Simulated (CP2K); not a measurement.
# CH3BFN (SMILES FB1CN1) at GFN2-xTB

Aim: the energy difference between two shapes of CH3BFN at GFN2-xTB, from 2 runs. 

The results are computed with CP2K 2026.2.

## Step 1: Starting point

CH3BFN: 7 atoms, total charge 0, spin state singlet. SMILES: `FB1CN1`. The shape is that of a GFN2-xTB optimisation.

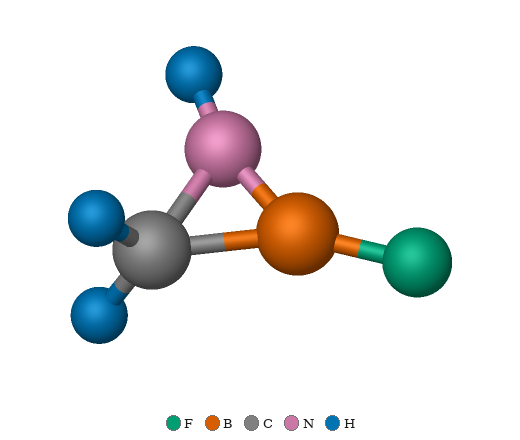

Viewed from a chosen angle; fluorine teal, boron orange, carbon grey, nitrogen pink, hydrogen blue.

## Step 2: The energy at GFN2-xTB

Input file job.inp:

```
&GLOBAL
    PROJECT_NAME job
    RUN_TYPE ENERGY
    PRINT_LEVEL MEDIUM
&END GLOBAL

&FORCE_EVAL
    METHOD QS
    &DFT
        CHARGE 0
        MULTIPLICITY 1
        &QS
            METHOD XTB
            EPS_DEFAULT 1.0E-10
            &XTB
                GFN_TYPE TBLITE
                &TBLITE
                    METHOD GFN2
                &END TBLITE
                CHECK_ATOMIC_CHARGES F
            &END XTB
        &END QS
        &POISSON
            PERIODIC NONE
            POISSON_SOLVER ANALYTIC
        &END POISSON
        &SCF
            SCF_GUESS ATOMIC
            EPS_SCF 1.0E-06
            MAX_SCF 150
            ADDED_MOS 8
            &DIAGONALIZATION
                ALGORITHM STANDARD
            &END DIAGONALIZATION
            &MIXING
                METHOD DIRECT_P_MIXING
                ALPHA 0.4
            &END MIXING
        &END SCF
        ! extra output
        &PRINT
            &MOMENTS
                PERIODIC F
                REFERENCE COM
                MAX_MOMENT 1
            &END MOMENTS
            &MO ON
                ENERGIES T
                OCCUPATION_NUMBERS T
                NDIGITS 6
                &EACH
                    QS_SCF 0
                &END EACH
                ADD_LAST NUMERIC
            &END MO
            &HIRSHFELD OFF
            &END HIRSHFELD
        &END PRINT
    &END DFT
    &SUBSYS
        &CELL
            ABC [angstrom] 10.5 11.3 10.6
            PERIODIC NONE
        &END CELL
        &COORD
            F      3.979555     3.995880     6.288870
            B      4.594895     5.112160     5.964200
            C      5.435375     6.384670     6.202380
            N      4.851235     5.923090     4.919240
            H      6.520445     6.376190     6.251580
            H      5.017395     7.304120     6.602600
            H      4.878975     6.307640     3.997400
        &END COORD
    &END SUBSYS
&END FORCE_EVAL
```

Run with:

```
$ OMP_NUM_THREADS=1 cp2k.psmp -i job.inp -o job.out
```

The program printed:

```text
CP2K| version string:                                       CP2K version 2026.2
[...]
 GLOBAL| Method name                                                        CP2K
[...]
 GLOBAL| Run type                                                         ENERGY
[...]
                             - Atoms:                                          7
[...]
                             - Spherical basis functions:                     19
[...]
 Number of electrons:                                                         22
[...]
  *** SCF run converged in    15 steps ***
[...]
  Fermi energy:                                                -0.20896498805183
[...]
 TB_DIPOLE| Moment [Debye]          0.56106881       1.10555058      -0.54807585
 TB_DIPOLE| Derivative [a.u.]       0.00000000       0.00000000       0.00000000
[...]
 ENERGY| Total FORCE_EVAL ( QS ) energy [hartree]            -12.563964804170960
[...]
```

Wall time 0.46 s (1 thread of Arm Neoverse N1, shared host); peak memory 0.14 GiB.

## Step 3: The distorted shape

Input file job.inp:

```
&GLOBAL
  PROJECT job
  RUN_TYPE ENERGY
  PRINT_LEVEL MEDIUM
&END GLOBAL

&FORCE_EVAL
  METHOD QS
  &DFT
    &QS
      METHOD XTB
      EPS_DEFAULT 1.0E-10
      &XTB
        GFN_TYPE TBLITE
        &TBLITE
          METHOD GFN2
        &END TBLITE
        CHECK_ATOMIC_CHARGES F
      &END XTB
    &END QS
    ! cluster boundary conditions
    &POISSON
      PERIODIC NONE
      POISSON_SOLVER ANALYTIC
    &END POISSON
    &SCF
      SCF_GUESS ATOMIC
      EPS_SCF 1.0E-06
      MAX_SCF 150
      ADDED_MOS 8
      &DIAGONALIZATION
        ALGORITHM STANDARD
      &END DIAGONALIZATION
      &MIXING
        METHOD DIRECT_P_MIXING
        ALPHA 0.4
      &END MIXING
    &END SCF
    &PRINT
      &MOMENTS
        PERIODIC F
        REFERENCE COM
        MAX_MOMENT 1
      &END MOMENTS
      &MO ON
        ENERGIES T
        OCCUPATION_NUMBERS T
        NDIGITS 6
        &EACH
          QS_SCF 0
        &END EACH
        ADD_LAST NUMERIC
      &END MO
      &HIRSHFELD OFF
      &END HIRSHFELD
    &END PRINT
  &END DFT
  ! structure
  &SUBSYS
    &CELL
      ABC 10.6 11.3 10.7
      PERIODIC NONE
    &END CELL
    &COORD
      F      4.000099     3.981274     6.266150
      B      4.534737     5.100738     5.927943
      C      5.359964     6.333492     6.352969
      N      4.918835     5.769554     4.926041
      H      6.599901     6.302104     6.304395
      H      4.959058     7.318726     6.694356
      H      4.903470     6.344816     4.005644
    &END COORD
  &END SUBSYS
&END FORCE_EVAL
```

Run with:

```
$ OMP_NUM_THREADS=1 cp2k.psmp -i job.inp > job.out 2>&1
```

The program printed:

```text
CP2K| version string:                                       CP2K version 2026.2
[...]
 GLOBAL| Method name                                                        CP2K
[...]
 GLOBAL| Run type                                                         ENERGY
[...]
                             - Atoms:                                          7
[...]
                             - Spherical basis functions:                     19
[...]
 Number of electrons:                                                         22
[...]
  *** SCF run converged in    15 steps ***
[...]
  Fermi energy:                                                -0.19110959079355
[...]
 TB_DIPOLE| Moment [Debye]          0.21689208       1.25999386      -0.66726194
 TB_DIPOLE| Derivative [a.u.]       0.00000000       0.00000000       0.00000000
[...]
 ENERGY| Total FORCE_EVAL ( QS ) energy [hartree]            -12.530032847918568
[...]
```

Run time: 0.48 s. Hardware: 1 thread of Arm Neoverse N1, shared host; peak memory 0.14 GiB.

## Step 4: What came out

Level: GFN2-xTB.

| quantity | value |
| --- | --- |
| first shape: total energy | -12.56396 Eh |
| first shape: dipole moment (from atomic charges alone) | 1.36 D |
| first shape: HOMO energy | -10.88 eV |
| first shape: LUMO energy | -4.79 eV |
| first shape: HOMO–LUMO gap | 6.09 eV |
| distorted shape: total energy | -12.53003 Eh |
| distorted shape: dipole moment (from atomic charges alone) | 1.44 D |
| distorted shape: HOMO energy | -11.00 eV |
| distorted shape: LUMO energy | -4.30 eV |
| distorted shape: HOMO–LUMO gap | 6.69 eV |
| energy change with the atoms displaced | 0.923 eV |

In words: With the atoms displaced the energy rises by 0.92 eV (89.1 kJ/mol). The dipole (first shape) comes from point charges on the atoms alone, without atomic dipoles, so it is partial. The dipole (distorted shape) comes from point charges on the atoms alone, without atomic dipoles, so it is partial.
